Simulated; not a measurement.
C3H10AlF

Input

```
crystal:
  periodic: [false, false, false]
  atoms:
    - {symbol: Al, position_ang: [0.037370, 0.123495, -0.090189]}
    - {symbol: F, position_ang: [1.283815, -1.576657, 0.414484]}
    - {symbol: C, position_ang: [-0.089005, -0.077001, -2.034406]}
    - {symbol: C, position_ang: [1.071091, 1.585121, 0.704268]}
    - {symbol: H, position_ang: [0.594446, -1.943622, 0.928625]}
    - {symbol: C, position_ang: [-1.348412, -0.759317, 1.030905]}
    - {symbol: H, position_ang: [0.872463, 0.092122, -2.529228]}
    - {symbol: H, position_ang: [-0.789123, 0.654058, -2.455123]}
    - {symbol: H, position_ang: [-0.447607, -1.066116, -2.335133]}
    - {symbol: H, position_ang: [1.273445, 1.431267, 1.768532]}
    - {symbol: H, position_ang: [2.032332, 1.729155, 0.201021]}
    - {symbol: H, position_ang: [0.529677, 2.534448, 0.619301]}
    - {symbol: H, position_ang: [-1.691261, -1.733967, 0.661037]}
    - {symbol: H, position_ang: [-2.242773, -0.124357, 1.024796]}
    - {symbol: H, position_ang: [-1.086557, -0.868431, 2.091013]}
basis:
  gaussian: {orbitals: def2-TZVPP}
hamiltonian: {xc: pbe0, dispersion: d4}
output: {orbitals: {seedname: orbitals}}
```

Command:

```sh
dft run in.yaml --threads 8 --pin off --events-out ev --progress --plain --max-ram 19148MiB
```

The product side of a reaction path; geometry: PBE0-D4/def2-TZVP.

Level of theory: RKS PBE0-D4/def2-TZVPP.

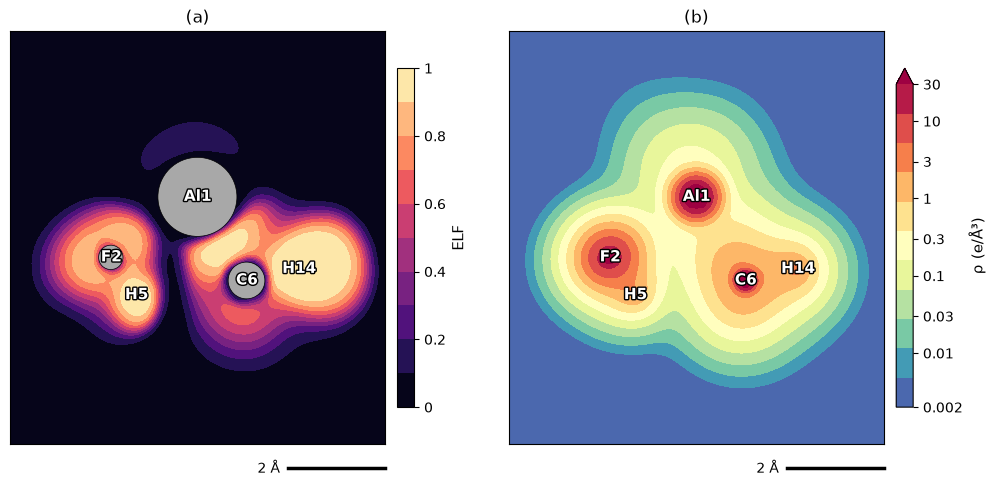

Figure 1. (a) electron localisation function; (b) total electron density on the plane of atoms F2, Al1 and C6. Grey discs cover the atomic cores in the ELF map.

**Read the bonding off the picture.**

- The plane passes through Al, F, H and C nuclei.
- Al–F (2.17 Å): ρ is about 0.24 e/Å³ halfway, with its minimum of 0.18 e/Å³ about 0.9 Å from Al; the ELF is about 0.25 at the midpoint.
- F–H (0.94 Å): ρ is about 4.7 e/Å³ halfway; the ELF climbs to about 1 towards the hydrogen, as it does in any bond to H: an ordinary covalent bond to hydrogen.
- C–H (1.10 Å): ρ at the midpoint is about 1.9 e/Å³; the ELF climbs to about 1 towards the hydrogen: a covalent bond by its length.
- The ELF also peaks beside F2, away from the bonds: lone-pair regions.

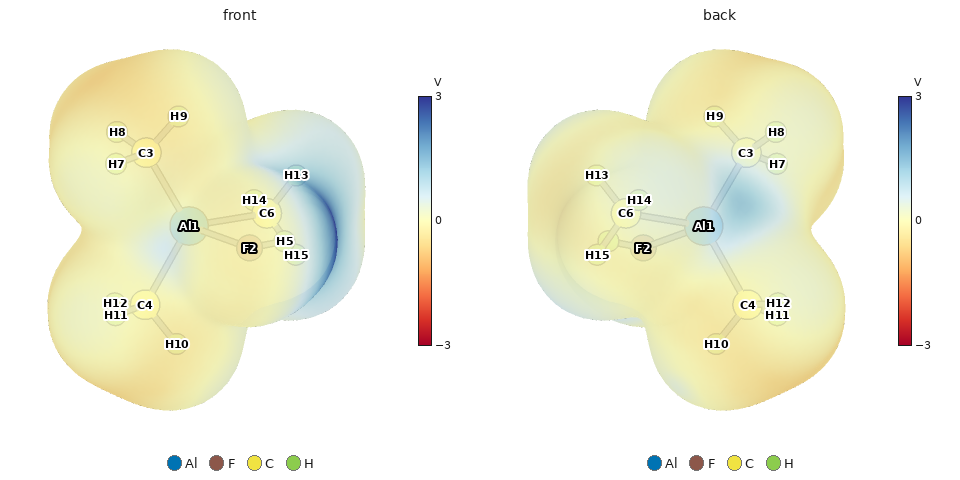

Figure 2. The electrostatic potential painted on the density surface at 0.001 e/bohr³, seen from the front and from behind; the colour scale runs from red (negative) to blue (positive).

**Describe the electrostatic potential map.**

The most negative region (about −0.6 V) lies over C3 and C4, the most positive (about +2.9 V) over H5.

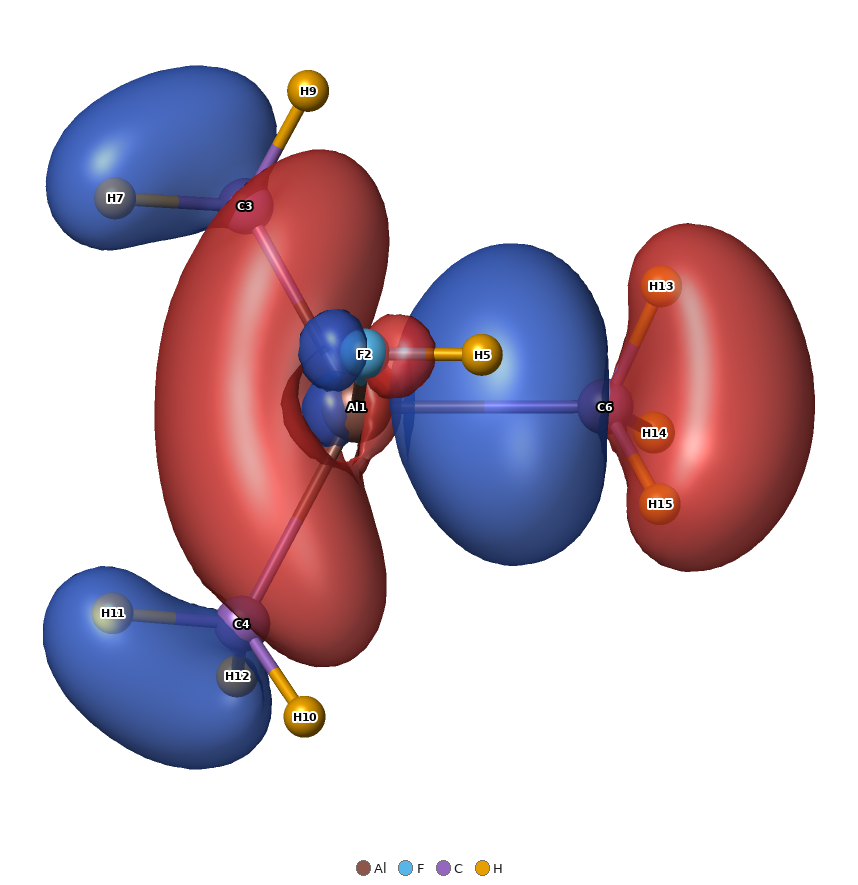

Figure 3. The HOMO−1 at ±0.08 Å⁻³ᐟ² (blue and red are the two phases), seen at a tilt.

**Where does this orbital lie, and at what energy?**

By Hirshfeld shares it lies mainly on C6 (about 40 %), Al1 (about 20 %), C3 (about 10 %) and C4 (about 10 %). Its energy is −7.48 eV.

Cost: the PBE0-D4/def2-TZVPP run behind this (15 atoms in its input) took 2.4 s (wall time) on 8 threads of Arm Neoverse V1. The host was shared, so the time is rough. The program was a development build.
